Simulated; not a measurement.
```xyz
5
charge 0, multiplicity 1
Si   -0.7774    0.2587   -0.3829
H    -0.4011   -0.7714   -1.3694
H    -1.3556   -0.2931    0.8569
Cl   -2.1292    1.5208   -1.2336
F     0.5260    1.0843   -0.0014
```

What structure does this define?

Formula ClFH₂Si. This geometry has Cs symmetry. Coordination: 1 Si tetrahedral.

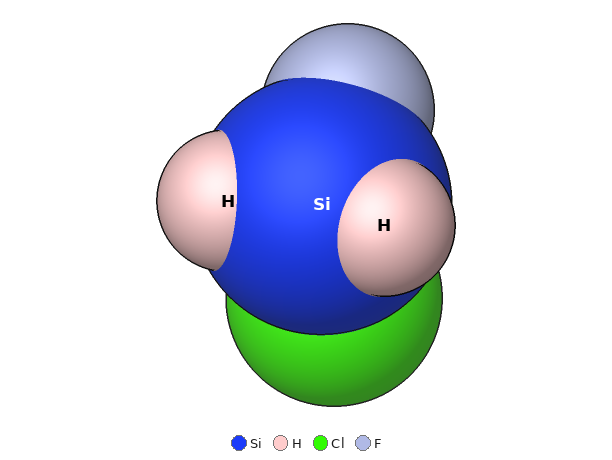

Source: calculation with the program.

Timing: the run behind this (5 atoms in its input) took 1.7 s of wall time on 4 threads of Intel Xeon at 2.7 GHz. The host was shared with other jobs. The program was a development build.
